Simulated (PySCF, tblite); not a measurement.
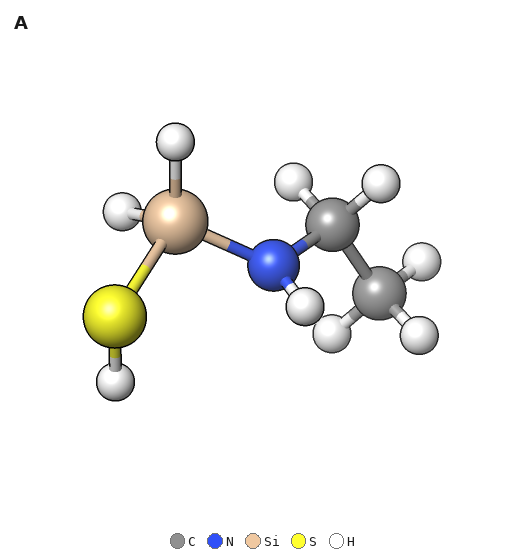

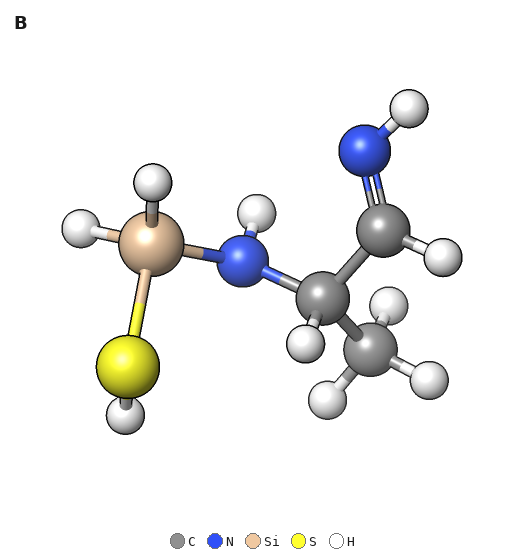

Two related species, optimised with GFN2-xTB; properties computed with PySCF 2.14.0. Both: charge 0, singlet.

Question: What are A and B?

Answer: A is C2H9NSSi (CCN[SiH2]S), B is C3H10N2SSi ([H]/N=C/[C@H](C)N[SiH2]S).

Compare them. With PBE0/pcSseg-1: dipole moment (D), HOMO–LUMO gap (eV), HOMO energy (Kohn–Sham orbital) (eV), shielding of Si (ppm), Hirshfeld charge of Si (e), IAO charge of Si (e). With GFN2-xTB: mean Si–H length (Å), mean Si–N length (Å), mean Si–S length (Å).

| quantity | A | B |
| --- | --- | --- |
| dipole moment (D) | 2.54 | 2.97 |
| HOMO–LUMO gap (eV) | 7.47 | 6.89 |
| HOMO energy (Kohn–Sham orbital) (eV) | −6.99 | −7.07 |
| shielding of Si (ppm) | 381.5 | 377.2 |
| Hirshfeld charge of Si (e) | 0.34 | 0.35 |
| IAO charge of Si (e) | 0.84 | 0.83 |
| mean Si–H length (Å) | 1.460 | 1.456 |
| mean Si–N length (Å) | 1.707 | 1.716 |
| mean Si–S length (Å) | 2.149 | 2.158 |

Each is one conformer, and GFN2-xTB frequency runs at these geometries show minima.

The geometry is semi-empirical. Around Si such bond lengths and angles can be off by a tenth of an ångström or more and by several degrees, and values that hang on the shape move with them.

Wall-clock times with 14 to 17 atoms in the input: PBE0/pcSseg-1 NMR shielding in PySCF (2 runs), 27 to 67 s each. They ran on one thread of Arm Neoverse N1. The times give a sense of scale. The hosts were shared with other jobs, which can slow a run.
